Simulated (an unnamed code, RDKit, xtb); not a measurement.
# C4H7BrF2: which of the isomers drawn lies lowest?, part 2 of 2

Which of a sample of isomers of C4H7BrF2 is the most stable in the gas at 298.15 K, and what are its properties? The sample is small against all isomers, and the most stable one of this formula need not be in it.

xtb, the unnamed code and PySCF; isolated molecules. Earlier steps stand in the parts before.

## Step 9: Last filter: a higher level

Single points at CCSD(T)/def2-SVP + MP2/def2-TZVPP - MP2/def2-SVP on the refined geometries decide the order.

c065c, CCSD(T)/def2-SVP:

File input.yaml:

```yaml
crystal:
  periodic: [false, false, false]
  atoms:
    - {symbol: C, position_ang: [1.027212, 0.692466, -2.459726]}
    - {symbol: C, position_ang: [0.351333, -0.017092, -1.316867]}
    - {symbol: C, position_ang: [-0.608723, 0.765371, -0.431167]}
    - {symbol: C, position_ang: [0.016490, 1.806184, 0.473924]}
    - {symbol: Br, position_ang: [0.453267, 3.499362, -0.427039]}
    - {symbol: F, position_ang: [-0.360987, -1.077369, -1.823658]}
    - {symbol: F, position_ang: [1.319338, -0.563452, -0.502933]}
    - {symbol: H, position_ang: [0.278185, 1.138562, -3.128326]}
    - {symbol: H, position_ang: [1.687288, 1.486217, -2.087501]}
    - {symbol: H, position_ang: [1.618249, -0.047705, -3.017891]}
    - {symbol: H, position_ang: [-1.075913, 0.004192, 0.218698]}
    - {symbol: H, position_ang: [-1.411120, 1.196512, -1.049915]}
    - {symbol: H, position_ang: [-0.674401, 2.092960, 1.276120]}
    - {symbol: H, position_ang: [0.953536, 1.443144, 0.917042]}
basis:
  gaussian: {orbitals: def2-SVP}
correlation: {method: ccsd_t, frozen_orbitals: {H: 0, Br: 9, C: 1, F: 1}}
```

The run is started by

```console
$ dft run input.yaml --threads 4 --pin off --max-ram 7830MiB --events-out events.jsonl --progress --plain --runs-dir runs
```

Log, cut to the lines that bear on the results:

```text
Warning: RAYON_NUM_THREADS=4 ignored (pool sized by the plan → 4); use --threads N
Functional definition: HF
  name "HF"
[...]
1507 factors; integrals over basis functions are off by at most 1.3e-3 eV
[...]
mean field -79627.75069609 eV, -2926.2658644534 hartree, gradient 1.6e-6 eV, S^2 0.000000; 0 other end points of the search recorded, 0 dependent functions left out
15 core orbitals not correlated: weight in the atoms' cores, before any rotation towards them, 1.000 or more for the frozen orbitals, at most 0.000 for the correlated occupied ones
reference -79627.75069609 eV, -2926.2658644534 hartree; 27, 27 occupied and 109, 109 virtual orbitals, 1507 factors
second order -31.58481457 eV of doubles, -0.00000000 eV of singles
cycle   1  -32.13771932 eV  change   -5.5e-1 eV  update   1.1e-1
[...]
cycle   8  -32.98567735 eV  change    5.3e-5 eV  update   4.2e-5
perturbative correction -0.83544213 eV, -0.0307019320 hartree
Total energy: -79661.57181557 eV, -2927.5087676695 hartree
```

Run time: 44 s. Hardware: 4 threads of Arm Neoverse V2, shared host; peak memory 1.5 GiB.

## Step 10: c065c at MP2/def2-TZVPP

File input.yaml:

```yaml
crystal:
  periodic: [false, false, false]
  atoms:
    - symbol: C
      position_ang: [1.027212, 0.692466, -2.459726]
    - symbol: C
      position_ang: [0.351333, -0.017092, -1.316867]
    - symbol: C
      position_ang: [-0.608723, 0.765371, -0.431167]
    - symbol: C
      position_ang: [0.016490, 1.806184, 0.473924]
    - symbol: Br
      position_ang: [0.453267, 3.499362, -0.427039]
    - symbol: F
      position_ang: [-0.360987, -1.077369, -1.823658]
    - symbol: F
      position_ang: [1.319338, -0.563452, -0.502933]
    - symbol: H
      position_ang: [0.278185, 1.138562, -3.128326]
    - symbol: H
      position_ang: [1.687288, 1.486217, -2.087501]
    - symbol: H
      position_ang: [1.618249, -0.047705, -3.017891]
    - symbol: H
      position_ang: [-1.075913, 0.004192, 0.218698]
    - symbol: H
      position_ang: [-1.411120, 1.196512, -1.049915]
    - symbol: H
      position_ang: [-0.674401, 2.092960, 1.276120]
    - symbol: H
      position_ang: [0.953536, 1.443144, 0.917042]
basis:
  gaussian: {orbitals: def2-TZVPP}
correlation: {method: mp2, frozen_orbitals: {H: 0, Br: 9, C: 1, F: 1}}
```

The run is started by

```console
$ dft run input.yaml --threads 4 --pin off --max-ram 7830MiB --events-out events.jsonl --progress --plain --runs-dir runs
```

Log:

```text
Warning: RAYON_NUM_THREADS=4 ignored (pool sized by the plan → 4); use --threads N
Functional definition: HF
  name "HF"
  exchange = exact_x
  correlation = 0
2049 factors; integrals over basis functions are off by at most 8.9e-4 eV
mean field evaluation 1: about -79643.4394 eV, gradient 4.1e1 eV
mean field evaluation 2: about -79643.7430 eV, gradient 4.1e1 eV
mean field evaluation 4: about -79647.7408 eV, gradient 4.8e0 eV
mean field evaluation 8: about -79647.8100 eV, gradient 2.6e-1 eV
mean field evaluation 16: about -79647.8103 eV, gradient 1.2e-6 eV
mean field -79647.81025052 eV, -2927.0030394817 hartree, gradient 1.2e-6 eV, S^2 0.000000; 0 other end points of the search recorded, 0 dependent functions left out
15 core orbitals not correlated: weight in the atoms' cores, before any rotation towards them, 1.000 or more for the frozen orbitals, at most 0.000 for the correlated occupied ones
reference -79647.81025052 eV, -2927.0030394817 hartree; 27, 27 occupied and 290, 290 virtual orbitals, 2049 factors
second order -39.69741417 eV of doubles, -0.00000000 eV of singles
Total energy: -79687.50766468 eV, -2928.4618925444 hartree
```

Wall time 8.7 s (4 threads of Arm Neoverse V2, shared host); peak memory 1.3 GiB.

## Step 11: c375b at CCSD(T)/def2-SVP

File input.yaml:

```yaml
crystal:
  periodic: [false, false, false]
  atoms:
    - {symbol: C, position_ang: [2.038450, -0.440305, 1.756988]}
    - {symbol: C, position_ang: [0.529337, -0.417500, 1.955393]}
    - {symbol: C, position_ang: [-0.200211, 0.475061, 0.976206]}
    - {symbol: C, position_ang: [0.018966, 0.239289, -0.509718]}
    - {symbol: Br, position_ang: [-0.424553, -1.570458, -1.063657]}
    - {symbol: F, position_ang: [-1.537373, 0.425592, 1.240709]}
    - {symbol: F, position_ang: [0.188545, 1.782001, 1.180761]}
    - {symbol: H, position_ang: [2.525205, -1.007588, 2.563571]}
    - {symbol: H, position_ang: [2.315063, -0.922397, 0.805662]}
    - {symbol: H, position_ang: [2.452334, 0.579948, 1.765040]}
    - {symbol: H, position_ang: [0.264027, -0.033580, 2.954385]}
    - {symbol: H, position_ang: [0.098225, -1.427243, 1.871159]}
    - {symbol: H, position_ang: [1.068732, 0.418216, -0.772525]}
    - {symbol: H, position_ang: [-0.628617, 0.926515, -1.069584]}
basis:
  gaussian:
    orbitals: def2-SVP
correlation:
  method: ccsd_t
  frozen_orbitals: {H: 0, Br: 9, C: 1, F: 1}
```

The run is started by

```console
$ dft run input.yaml --threads 4 --pin off --max-ram 7830MiB --events-out events.jsonl --progress --plain --runs-dir runs
```

Log, cut to the lines that bear on the results:

```text
Warning: RAYON_NUM_THREADS=4 ignored (pool sized by the plan → 4); use --threads N
Functional definition: HF
  name "HF"
[...]
1509 factors; integrals over basis functions are off by at most 1.2e-3 eV
[...]
mean field -79627.66273302 eV, -2926.2626318700 hartree, gradient 1.5e-6 eV, S^2 0.000000; 0 other end points of the search recorded, 0 dependent functions left out
15 core orbitals not correlated: weight in the atoms' cores, before any rotation towards them, 1.000 or more for the frozen orbitals, at most 0.000 for the correlated occupied ones
reference -79627.66273302 eV, -2926.2626318700 hartree; 27, 27 occupied and 109, 109 virtual orbitals, 1509 factors
second order -31.62017460 eV of doubles, -0.00000000 eV of singles
cycle   1  -32.16856507 eV  change   -5.5e-1 eV  update   1.1e-1
[...]
cycle   9  -33.01749327 eV  change   -7.7e-6 eV  update   2.0e-5
perturbative correction -0.83798067 eV, -0.0307952214 hartree
Total energy: -79661.51820695 eV, -2927.5067975889 hartree
```

Run time: 46 s. Hardware: 4 threads of Arm Neoverse V2, shared host; peak memory 1.5 GiB.

## Step 12: The ranking

Energies in kcal/mol from c065c; G adds the thermal terms to the CCSD(T)/def2-SVP + MP2/def2-TZVPP - MP2/def2-SVP energy. The columns left of the relaxed level are at the tight-binding geometries.

| label | SMILES | spin | GFN2-xTB | HF/STO-3G | r2SCAN-D4/def2-SVP | r2SCAN-D4/def2-SVP, relaxed | HF/def2-SVP | MP2/def2-SVP | CCSD(T)/def2-SVP + MP2/def2-TZVPP - MP2/def2-SVP | G | share at equilibrium | T1 |
| --- | --- | --- | --- | --- | --- | --- | --- | --- | --- | --- | --- | --- |
| c065c | CC(F)(F)CCBr | singlet | 0.0 | 0.0 | 0.0 | 0.0 | 0.0 | 0.0 | 0.0 | 0.0 | 90.8 % | 0.009 |
| c375b | CCC(F)(F)CBr | singlet | 2.3 | -0.2 | 1.8 | 1.7 | 2.0 | 1.2 | 1.2 | 1.4 | 9.2 % | 0.009 |
| c808a | CC[C@H](Br)C(F)F | singlet | 4.5 | 3.8 | 5.6 | 5.6 | 5.3 | 4.1 | 4.7 | 4.9 | < 0.1 % | 0.009 |
| c934a | CCCC(F)(F)Br | singlet | 4.1 | -4.2 | 3.6 | 3.8 | 7.4 | 4.6 | 5.7 | 5.6 | < 0.1 % | 0.009 |
| c678a | C[C@](F)(Br)CCF | singlet | 4.1 | 7.5 | 9.7 | 9.6 | 11.9 | 9.9 | 9.2 | 9.2 | < 0.1 % | 0.009 |

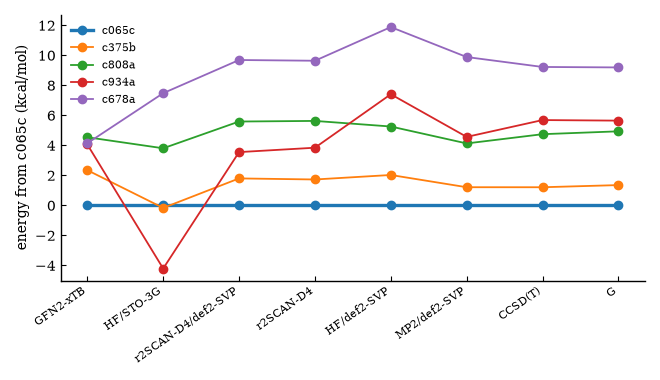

The finalists at each level, measured from c065c.

Lowest found: c065c, `CC(F)(F)CCBr`, a singlet. Bond lengths: C1–C2 1.505 Å, C2–C3 1.523 Å, C3–C4 1.514 Å, C4–Br5 1.967 Å, C2–F6 1.374 Å, C2–F7 1.378 Å, C1–H8 1.099 Å, C1–H9 1.097 Å, C1–H10 1.099 Å, C3–H11 1.105 Å, C3–H12 1.101 Å, C4–H13 1.097 Å, C4–H14 1.098 Å. Some angles: C1–C2–C3 118.8°, C1–C2–F6 108.4°, C1–C2–F7 108.7°, C3–C2–F6 106.5°, C3–C2–F7 107.6°, F6–C2–F7 106.0°, C2–C3–C4 116.1°, C3–C4–Br5 114.2°, C2–C1–H8 110.3°, C2–C1–H9 110.7°.

```xyz
14

C     1.0272    0.6925   -2.4597
C     0.3513   -0.0171   -1.3169
C    -0.6087    0.7654   -0.4312
C     0.0165    1.8062    0.4739
Br    0.4533    3.4994   -0.4270
F    -0.3610   -1.0774   -1.8237
F     1.3193   -0.5635   -0.5029
H     0.2782    1.1386   -3.1283
H     1.6873    1.4862   -2.0875
H     1.6182   -0.0477   -3.0179
H    -1.0759    0.0042    0.2187
H    -1.4111    1.1965   -1.0499
H    -0.6744    2.0930    1.2761
H     0.9535    1.4431    0.9170
```

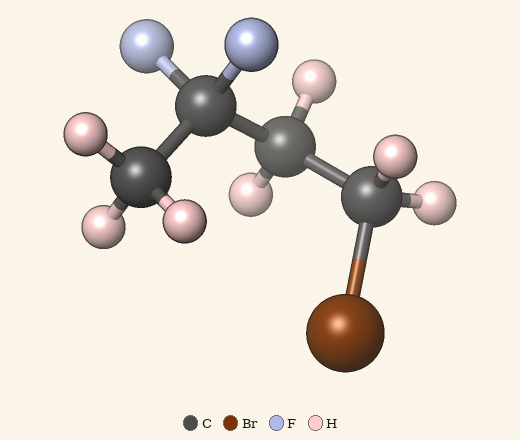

The lowest structure found, seen from a chosen angle (carbon dark grey, bromine brown, fluorine light blue, hydrogen pink).

## Step 13: Summary of results

This closing draws on all 2 parts.

| quantity | value |
| --- | --- |
| lowest structure found | CC(F)(F)CCBr, singlet |
| next finalist | CCC(F)(F)CBr, singlet, 1.4 kcal/mol higher in G |
| share at equilibrium, among the finalists | 90.8 % |
| funnel | 36 starts, 36 minima at GFN2-xTB, 18 screening runs, 6 relaxed, 5 ranked |

In words: The search ends on `CC(F)(F)CCBr`. Its margin of 1.4 kcal/mol is inside the likely error of CCSD(T)/def2-SVP + MP2/def2-TZVPP - MP2/def2-SVP with harmonic terms (about 1.5 kcal/mol), so the order of the first two is not settled. GFN2-xTB, r2SCAN-D4/def2-SVP, r2SCAN-D4/def2-SVP, relaxed, HF/def2-SVP and MP2/def2-SVP already put its bonding pattern lowest among the structures in one piece; HF/STO-3G favours the singlet CCCC(F)(F)Br. 20 minima inside the window were never screened. Lowest found is not proven lowest: the search is finite, and each finalist counts with one conformer. Only 9 drawn patterns were tried, so whole families of isomers are missing, and the result ranks this sample alone. The lowest isomer need not be the one that is made and kept in a bottle, which depends on barriers.
